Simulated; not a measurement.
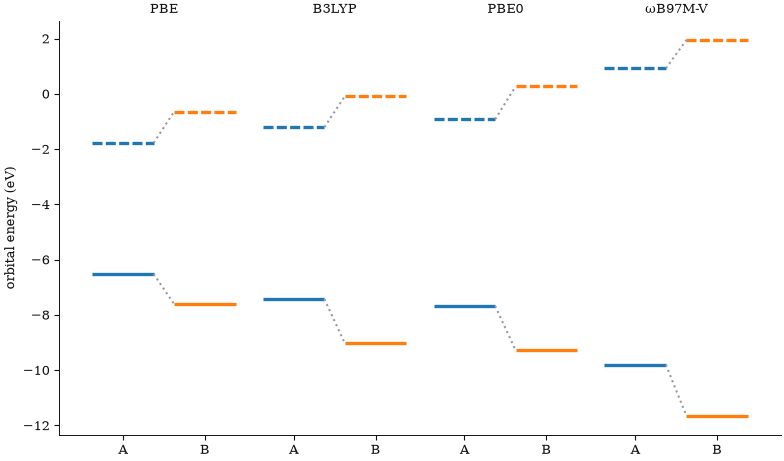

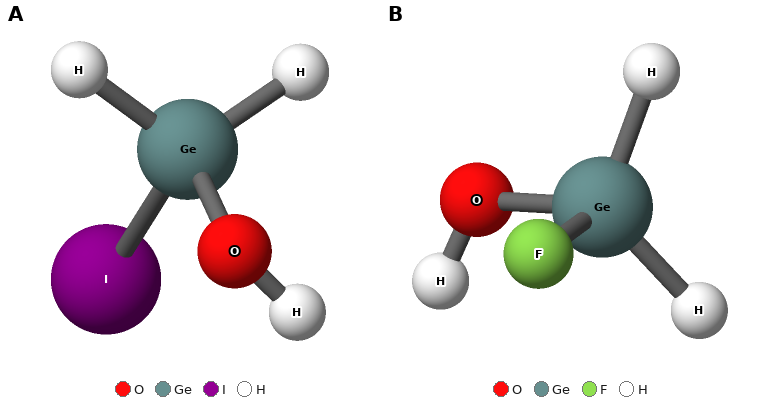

One change: A, GeH₃OI (SMILES [OH][GeH2][I]), becomes B, GeH₃OF (SMILES [OH][GeH2][F]). I on Ge is replaced by F. HOMO (solid) and LUMO (dashed) computed in def2-TZVPP at PBE0-D4/def2-TZVP geometries, both minima by their frequencies, gas phase. Empty levels above zero depend strongly on the basis.

What does the change do to HOMO and LUMO?

Answer. PBE: the HOMO falls by 1.09 eV, the LUMO rises by 1.13 eV, and the separation goes from 4.75 to 6.97 eV. B3LYP: the HOMO falls by 1.60 eV, the LUMO rises by 1.12 eV, and the separation goes from 6.23 to 8.96 eV. PBE0: the HOMO falls by 1.60 eV, the LUMO rises by 1.19 eV, and the separation goes from 6.76 to 9.56 eV. ωB97M-V: the HOMO falls by 1.84 eV, the LUMO rises by 1.02 eV, and the separation goes from 10.74 to 13.60 eV.

Do the functionals agree on the effect?

Answer. They agree on the direction for both levels; the HOMO shift lies between −1.84 and −1.09 eV and the LUMO shift between 1.02 and 1.19 eV, while the separations themselves differ by up to 6.6 eV between functionals.

Note: core potentials past krypton; spin-orbit coupling is left out, and with I it can shift these values.
